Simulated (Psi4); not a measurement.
C$_{2}$HF$_{2}$: energy and gradient calculation

System: C$_{2}$HF$_{2}$, multiplicity 2.
Method: HF/3-21G, UHF (Psi4 1.11).

The geometry comes from this level: PBE0-D4/def2-TZVP.

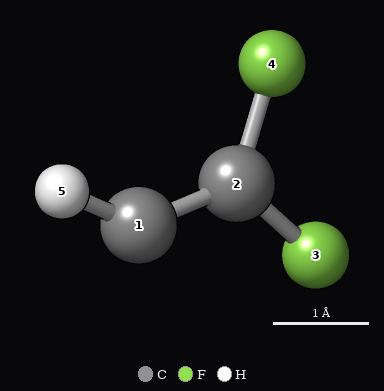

The input geometry (ball-and-stick view, seen at a tilt; atoms are numbered from 1 in the order of the input). Bond lengths as drawn: C–C 1.30 Å, C–F 1.31 to 1.32 Å and C–H 1.07 Å.

**The input (c2hf2.dat)**
```
memory 1.6 GB

molecule system {
  0 2
  C     -0.028200     0.912700    -0.014900
  C      0.163600    -0.366100     0.124600
  F      1.043800    -0.911700     0.932500
  F     -0.492600    -1.313200    -0.520300
  H     -0.636600     1.604500    -0.563400
  symmetry c1
}

set reference uhf
set puream true
set e_convergence 1e-09
set d_convergence 1e-08
set scf_type pk
set maxiter 200

energy_value = gradient('scf/3-21G')
```

Launch command:
```bash
psi4 c2hf2.dat c2hf2.out -n 1
```

**Output**
```
Psi4 1.11 release

gradient() will perform analytic gradient computation.

   => Loading Basis Set <=

    Name: 3-21G
    Role: ORBITAL
    Keyword: BASIS

         ---------------------------------------------------------
                                   SCF
                              UHF Reference
                        1 Threads,   1525 MiB Core
         ---------------------------------------------------------

  ==> Geometry <==

    Molecular point group: c1
    Full point group: C1

    Geometry (in Angstrom), charge = 0, multiplicity = 2:

       Center              X                  Y                   Z               Mass
    ------------   -----------------  -----------------  -----------------  -----------------
         C           -0.210014227953     1.453823584058    -0.151076229836    12.000000000000
         C           -0.018214227953     0.175023584058    -0.011576229836    12.000000000000
         F            0.861985772047    -0.370576415942     0.796323770164    18.998403162730
         F           -0.674414227953    -0.772076415942    -0.656476229836    18.998403162730
         H           -0.818414227953     2.145623584058    -0.699576229836     1.007825032230

  Running in c1 symmetry.

  Rotational constants: A =      0.38936  B =      0.36664  C =      0.18883 [cm^-1]
  Rotational constants: A =  11672.74899  B =  10991.68320  C =   5660.99154 [MHz]
  Nuclear repulsion =  109.976039922827638

  Charge       = 0
  Multiplicity = 2
  Electrons    = 31
  Nalpha       = 16
  Nbeta        = 15

  ==> Algorithm <==

  SCF Algorithm Type is PK.
  DIIS enabled.
  MOM disabled.
  Fractional occupation disabled.
  Guess Type is SAD.
  Energy threshold   = 1.00e-09
  Density threshold  = 1.00e-08
  Integral threshold = 1.00e-12

  ==> Primary Basis <==

  Basis Set: 3-21G
    Blend: 3-21G
    Number of shells: 22
    Number of basis functions: 38
    Number of Cartesian functions: 38
    Spherical Harmonics?: true
    Max angular momentum: 1

  ==> Integral Setup <==

  Using in-core PK algorithm.
   Calculation information:
      Number of atoms:                   5
      Number of AO shells:              22
      Number of primitives:             39
      Number of atomic orbitals:        38
      Number of basis functions:        38

      Integral cutoff                 1.00e-12
      Number of threads:                 1

  Performing in-core PK
  Using 549822 doubles for integral storage.
  We computed 28414 shell quartets total.
  Whereas there are 32131 unique shell quartets.

  ==> DiskJK: Disk-Based J/K Matrices <==

    J tasked:                  Yes
    K tasked:                  Yes
    wK tasked:                  No
    Memory [MiB]:             1144
    Schwarz Cutoff:          1E-12

  Minimum eigenvalue in the overlap matrix is 9.7432599343E-03.
  Reciprocal condition number of the overlap matrix is 2.8514417792E-03.
    Using symmetric orthogonalization.

  ==> Pre-Iterations <==

  SCF Guess: Superposition of Atomic Densities via on-the-fly atomic UHF (no occupation information).

   -------------------------
    Irrep   Nso     Nmo
   -------------------------
     A         38      38
   -------------------------
    Total      38      38
   -------------------------

  ==> Iterations <==

                        Total Energy        Delta E     RMS |[F,P]|

   @UHF iter SAD:  -272.86171680859678   -2.72862e+02   0.00000e+00
   @UHF iter   1:  -273.51665782294373   -6.54941e-01   9.28798e-03 DIIS/ADIIS
   @UHF iter   2:  -273.57182144560392   -5.51636e-02   4.91995e-03 DIIS/ADIIS
   @UHF iter   3:  -273.58669942594730   -1.48780e-02   9.71117e-04 DIIS/ADIIS
   @UHF iter   4:  -273.58889155298357   -2.19213e-03   4.66672e-04 DIIS/ADIIS
   @UHF iter   5:  -273.58985642832459   -9.64875e-04   3.86754e-04 DIIS/ADIIS
   @UHF iter   6:  -273.59061185571039   -7.55427e-04   3.49465e-04 DIIS/ADIIS
   @UHF iter   7:  -273.59225270383013   -1.64085e-03   2.67429e-04 DIIS/ADIIS
   @UHF iter   8:  -273.59352048604160   -1.26778e-03   1.21171e-04 DIIS/ADIIS
   @UHF iter   9:  -273.59358628073051   -6.57947e-05   5.64579e-05 DIIS
   @UHF iter  10:  -273.59362389928611   -3.76186e-05   1.07802e-05 DIIS
   @UHF iter  11:  -273.59362431836200   -4.19076e-07   3.79261e-06 DIIS
   @UHF iter  12:  -273.59362436353007   -4.51681e-08   1.63113e-06 DIIS
   @UHF iter  13:  -273.59362436815121   -4.62114e-09   5.48270e-07 DIIS
   @UHF iter  14:  -273.59362436863159   -4.80384e-10   1.92134e-07 DIIS
   @UHF iter  15:  -273.59362436878331   -1.51715e-10   6.23318e-08 DIIS
   @UHF iter  16:  -273.59362436878985   -6.53699e-12   2.96843e-08 DIIS
   @UHF iter  17:  -273.59362436879559   -5.74119e-12   8.43551e-09 DIIS
  Energy and wave function converged.

  ==> Post-Iterations <==

   @Spin Contamination Metric:   1.986278587E-01
   @S^2 Expected:                7.500000000E-01
   @S^2 Observed:                9.486278587E-01
   @S   Expected:                5.000000000E-01
   @S   Observed:                5.000000000E-01

    Orbital Energies [Eh]
    ---------------------

    Alpha Occupied:

       1A    -26.214188     2A    -26.213877     3A    -11.369180
       4A    -11.236685     5A     -1.696971     6A     -1.628131
       7A     -1.101726     8A     -0.863072     9A     -0.787506
      10A     -0.758359    11A     -0.739190    12A     -0.658082
      13A     -0.654088    14A     -0.642956    15A     -0.477195
      16A     -0.439683

    Alpha Virtual:

      17A      0.201458    18A      0.269671    19A      0.413440
      20A      0.491062    21A      0.594796    22A      0.899543
      23A      0.907089    24A      0.942717    25A      0.964496
      26A      1.017416    27A      1.116612    28A      1.252569
      29A      1.436281    30A      1.801798    31A      2.197476
      32A      2.354463    33A      2.358061    34A      2.387264
      35A      2.463482    36A      2.477720    37A      4.101999
      38A      4.188853

    Beta Occupied:

       1A    -26.214969     2A    -26.213333     3A    -11.383941
       4A    -11.200280     5A     -1.700023     6A     -1.626740
       7A     -1.050003     8A     -0.848308     9A     -0.771308
      10A     -0.771141    11A     -0.716151    12A     -0.680700
      13A     -0.641876    14A     -0.634994    15A     -0.396969

    Beta Virtual:

      16A      0.090538    17A      0.201987    18A      0.294828
      19A      0.398101    20A      0.514815    21A      0.631944
      22A      0.898730    23A      0.914599    24A      0.946182
      25A      1.056140    26A      1.072771    27A      1.144176
      28A      1.263241    29A      1.457068    30A      1.829962
      31A      2.184352    32A      2.343548    33A      2.363057
      34A      2.389310    35A      2.466684    36A      2.482738
      37A      4.104201    38A      4.185188

    Final Occupation by Irrep:
              A
    DOCC [    15 ]
    SOCC [     1 ]
    NA   [    16 ]
    NB   [    15 ]

  @UHF Final Energy:  -273.59362436879559

   => Energetics <=

    Nuclear Repulsion Energy =            109.9760399228276384
    One-Electron Energy =                -596.8077068106538263
    Two-Electron Energy =                 213.2380425190306141
    Total Energy =                       -273.5936243687955880

  UHF NO Occupations:
  HONO-2 :   14  A 1.9963693
  HONO-1 :   15  A 1.9021354
  HONO-0 :   16  A 1.0000000
  LUNO+0 :   17  A 0.0978646
  LUNO+1 :   18  A 0.0036307
  LUNO+2 :   19  A 0.0015026
  LUNO+3 :   20  A 0.0007276

Computation Completed

Properties will be evaluated at   0.000000,   0.000000,   0.000000 [a0]

Properties computed using the SCF density matrix

 Multipole Moments:

 ------------------------------------------------------------------------------------
     Multipole            Electronic (a.u.)      Nuclear  (a.u.)        Total (a.u.)
 ------------------------------------------------------------------------------------

 L = 1.  Multiply by 2.5417464519 to convert [e a0] to [Debye]
 Dipole X            :          0.6794452           -0.9441848           -0.2647396
 Dipole Y            :         -2.4443530            3.0893831            0.6450300
 Dipole Z            :          0.5598985           -0.7877571           -0.2278587
 Magnitude           :                                                    0.7335328

 ------------------------------------------------------------------------------------

	total time  =          1 seconds =       0.02 minutes

         ------------------------------------------------------------
                                   SCF GRAD
         ------------------------------------------------------------

  ==> Geometry <==

    Molecular point group: c1
    Full point group: C1

    Geometry (in Angstrom), charge = 0, multiplicity = 2:

       Center              X                  Y                   Z               Mass
    ------------   -----------------  -----------------  -----------------  -----------------
         C           -0.210014227953     1.453823584058    -0.151076229836    12.000000000000
         C           -0.018214227953     0.175023584058    -0.011576229836    12.000000000000
         F            0.861985772047    -0.370576415942     0.796323770164    18.998403162730
         F           -0.674414227953    -0.772076415942    -0.656476229836    18.998403162730
         H           -0.818414227953     2.145623584058    -0.699576229836     1.007825032230

  Nuclear repulsion =  109.976039922827638

  ==> Basis Set <==

  Basis Set: 3-21G
    Blend: 3-21G
    Number of shells: 22
    Number of basis functions: 38
    Number of Cartesian functions: 38
    Spherical Harmonics?: true
    Max angular momentum: 1

  ==> DirectJKGrad: Integral-Direct SCF Gradients <==

    Gradient:                    1
    J tasked:                  Yes
    K tasked:                  Yes
    wK tasked:                  No
    Integrals threads:           1
    Schwarz Cutoff:          1E-12

  -Total Gradient:
     Atom            X                  Y                   Z
    ------   -----------------  -----------------  -----------------
       1        0.002135526146    -0.018787517132     0.001411369400
       2        0.007747210935    -0.016059963718     0.006752251737
       3       -0.018305765808     0.009147494893    -0.016869769072
       4        0.012316906866     0.015902649358     0.012047301730
       5       -0.003893878140     0.009797336599    -0.003341153794

	total time  =          0 seconds =       0.00 minutes

    Psi4 run time: 0:00:01.04
```

**Key numbers**

| quantity | value |
| --- | --- |
| outcome | converged |
| total energy | −273.593624 hartree |
| basis functions | 38 |
| largest force | 1.364 eV/Å |
| ⟨S²⟩ | 0.949 |
| dipole moment | 1.86 D |
| hardware | 1 thread of Intel Xeon @ 2.50GHz (Skylake/Cascade Lake), 64 GiB of memory available, shared host |
| wall time | 2.4 s |
| peak memory | 0.18 GiB |

The record of the run, not the program, notes: spin contaminated. ⟨S²⟩ is 0.95 against 0.75 for a pure state: the solution is spin-contaminated.
